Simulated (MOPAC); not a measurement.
# C2H6OSi (SMILES C=C[SiH2]O): PM6-D3H4

What is the vertical ionisation energy of C2H6OSi at PM6-D3H4? 

The calculation is run with MOPAC 23.2.5.

5 further runs of the same task are left out: 5 set aside as unsound or not needed.

### Step 1. The molecule

C2H6OSi has 10 atoms, charge 0, and is taken as a singlet. SMILES: `C=C[SiH2]O`. Geometry: optimised at PM6-D3H4. This is one conformer, not always the lowest.

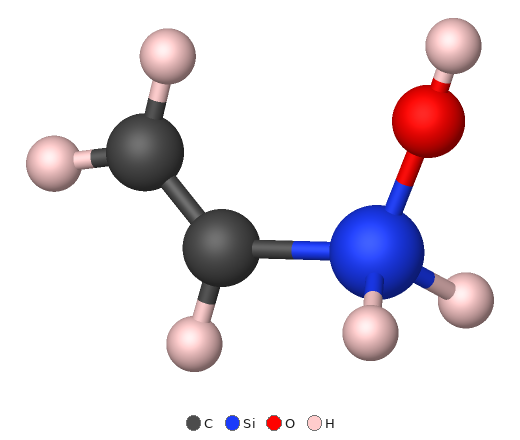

The structure, seen from a chosen angle (carbon dark grey, silicon blue, oxygen red, hydrogen pink).

### Step 2. The harmonic vibrations at PM6-D3H4

job.mop

```
THERMO(200,600,200) FORCE PM6-D3H4 AUX(PRECISION=9) THREADS=1


C 0.531137 1 1.446216 1 -0.801806 1
C 0.144168 1 0.877888 1 0.337897 1
Si -0.419550 1 -0.835351 1 0.683055 1
O -0.452775 1 -1.799944 1 -0.576506 1
H 0.560828 1 0.909098 1 -1.751400 1
H 0.844848 1 2.491204 1 -0.858211 1
H 0.130543 1 1.465474 1 1.280056 1
H 0.491302 1 -1.433603 1 1.649379 1
H -1.777684 1 -0.776359 1 1.205878 1
H -0.454154 1 -2.299481 1 -1.310092 1
```

Launch:

```bash
$ mopac job.mop
```

job.out:

```text
MOPAC v23.2.5
PM6-D3H4 CALCULATION RESULTS
[...]
           Empirical Formula: C2 H6 O Si  =    10 atoms
      MOLECULAR POINT GROUP   :   Cs
[...]
 DIPOLE           X         Y         Z       TOTAL
 POINT-CHG.     0.194     0.506    -0.000     0.542
 HYBRID        -1.344     0.214     0.000     1.361
 SUM           -1.150     0.721     0.000     1.357
          GRADIENT NORM =   0.01407
[...]
          ZERO POINT ENERGY      41.923 KCAL/MOL
[...]
 FREQUENCY            80.68         C  1 -- C  2         +27.0% (430.3%)      0.0%
[...]
 FREQUENCY           142.81         C  1 -- C  2         +27.9% (369.1%)      0.0%
[...]
 FREQUENCY          2406.00         O  4 -- H 10         +99.6% ( 99.9%)    100.0%
[...]
 FREQUENCY          2675.49         C  2 -- H  7         +55.8% ( 77.0%)     99.6%
[...]
 FREQUENCY          2701.46         C  2 -- H  7         +38.5% ( 63.6%)     99.8%
[...]
 FREQUENCY          2812.04         C  1 -- H  5         +51.5% ( 70.9%)     96.0%
[...]
   TEMP. (K)   PARTITION FUNCTION   H.O.F.    ENTHALPY  HEAT CAPACITY ENTROPY
                                   KCAL/MOL   CAL/MOLE    CAL/K/MOL  CAL/K/MOL
 298.00  VIB.     0.1278D+02                  1993.4282    14.9146    11.7519
         ROT.     0.7193D+05                   888.2803     2.9808    25.2046
         INT.     0.9190D+06                  2881.7085    17.8954    36.9565
         TRA.     0.6173D+27                  1480.4672     4.9680    38.8244
         TOT.                      -68.148    4362.1757    22.8634    75.7809
 200.00  VIB.     0.4436D+01                   813.3103     9.0966     7.0272
         ROT.     0.3955D+05                   596.1613     2.9808    24.0159
[...]
           FORCE CONSTANT IN CARTESIAN COORDINATES (Millidynes/A)
    ATOM   CHEMICAL       X               Y               Z
   NUMBER   SYMBOL  FORCE CONSTANT  FORCE CONSTANT  FORCE CONSTANT
      1       C       17.870848        6.290407        2.100403
      2       C       17.940013        5.570347        1.660428
      3      Si        5.282444        6.964352        4.723666
      4       O        1.680280        4.864304        0.672312
      5       H        1.869650        3.146633        0.353321
      6       H        1.828019        3.160912        0.344888
      7       H        1.549784        3.122726        0.333718
      8       H        1.063482        0.343306        1.896202
      9       H        1.062925        0.343190        1.896874
     10       H        0.845848        2.651574        0.183790
[...]
 * JOB ENDED NORMALLY *
[...]
```

Wall time 0.16 s (1 thread of Arm Neoverse V2, shared host).

### Step 3. The doublet cation: a single-point energy at PM6-D3H4

run.mop

```
PM6-D3H4 CHARGE=1 UHF 1SCF DISP AUX(PRECISION=6) T=10M THREADS=1
job C2H6OSi

C      0.531137 +1     1.446216 +1    -0.801806 +1
C      0.144168 +1     0.877888 +1     0.337897 +1
Si    -0.419550 +1    -0.835351 +1     0.683055 +1
O     -0.452775 +1    -1.799944 +1    -0.576506 +1
H      0.560828 +1     0.909098 +1    -1.751400 +1
H      0.844848 +1     2.491204 +1    -0.858211 +1
H      0.130543 +1     1.465474 +1     1.280056 +1
H      0.491302 +1    -1.433603 +1     1.649379 +1
H     -1.777684 +1    -0.776359 +1     1.205878 +1
H     -0.454154 +1    -2.299481 +1    -1.310092 +1
```

Launch:

```bash
$ mopac run.mop
```

run.out:

```text
MOPAC v23.2.5
PM6-D3H4 CALCULATION RESULTS
[...]
           Empirical Formula: C2 H6 O Si  =    10 atoms
      MOLECULAR POINT GROUP   :   Cs
[...]
     SCF FIELD WAS ACHIEVED
[...]
                              SUM =        158.98655 KCAL/MOL = FINAL HEAT OF FORMATION
          TOTAL ENERGY            =       -682.24573 EV
          ELECTRONIC ENERGY       =      -2019.03003 EV
          CORE-CORE REPULSION     =       1336.78431 EV
          COSMO AREA              =        118.03 SQUARE ANGSTROMS
          COSMO VOLUME            =        105.96 CUBIC ANGSTROMS
          IONIZATION POTENTIAL    =         15.268947 EV
          ALPHA SOMO LUMO (EV)    =        -15.582 -6.455
          BETA  SOMO LUMO (EV)    =        -15.269 -9.465
          NO. OF ALPHA ELECTRONS  =         12
          NO. OF BETA  ELECTRONS  =         11
          MOLECULAR WEIGHT        =         74.1543         POINT GROUP:  Cs
[...]
                             CARTESIAN COORDINATES
   1    C        0.531137000     1.446216000    -0.801806000
   2    C        0.144168000     0.877888000     0.337897000
   3   Si       -0.419550000    -0.835351000     0.683055000
   4    O       -0.452775000    -1.799944000    -0.576506000
   5    H        0.560828000     0.909098000    -1.751400000
   6    H        0.844848000     2.491204000    -0.858211000
   7    H        0.130543000     1.465474000     1.280056000
   8    H        0.491302000    -1.433603000     1.649379000
   9    H       -1.777684000    -0.776359000     1.205878000
  10    H       -0.454154000    -2.299481000    -1.310092000
           Empirical Formula: C2 H6 O Si  =    10 atoms
[...]
              NET ATOMIC CHARGES AND DIPOLE CONTRIBUTIONS
  ATOM NO.   TYPE          CHARGE      No. of ELECS.   s-Pop       p-Pop       d-Pop
    1          C           0.069347        3.9307     1.17056     2.76009
    2          C          -0.188825        4.1888     1.20867     2.98015
    3         Si           0.580915        3.4191     1.09456     1.43462     0.88990
    4          O          -0.513627        6.5136     1.54375     4.96987
    5          H           0.186096        0.8139     0.81390
    6          H           0.185496        0.8145     0.81450
    7          H           0.209533        0.7905     0.79047
    8          H           0.049937        0.9501     0.95006
    9          H           0.050051        0.9499     0.94995
   10          H           0.371077        0.6289     0.62892
 DIPOLE           X         Y         Z       TOTAL
 POINT-CHG.     0.979     3.227    -0.235     3.380
 HYBRID         0.420     0.684    -1.137     1.392
 SUM            1.399     3.911    -1.372     4.375
[...]
                    (S**2)  =    0.758646
[...]
 * JOB ENDED NORMALLY *
[...]
```

Run time: 0.04 s. Hardware: 1 thread of Arm Neoverse V2, shared host.

### Step 4. What came out

At PM6-D3H4:

| quantity | value |
| --- | --- |
| run 2, PM6-D3H4: heat of formation | -68.1 kcal/mol |
| run 2, PM6-D3H4: lowest harmonic wavenumber | 81 cm⁻¹ |
| run 2, PM6-D3H4: highest harmonic wavenumber | 2812 cm⁻¹ |
| run 2, PM6-D3H4: zero-point energy | 175.4 kJ/mol |
| doublet cation: total energy | -25.07207 Eh |
| doublet cation: HOMO energy (over α and β) | -15.27 eV |
| doublet cation: LUMO energy (over α and β) | -9.46 eV |
| doublet cation: dispersion energy | -3.02 kJ/mol |
| doublet cation: heat of formation | 159.0 kcal/mol |
| doublet cation: ⟨S²⟩ | 0.759 |
| vertical ionisation energy (to the doublet cation) | 9.849 eV |

The vertical ionisation energy comes to 9.85 eV (227 kcal/mol). All 24 modes (run 2, PM6-D3H4) are real, so the shape is a minimum at this level.
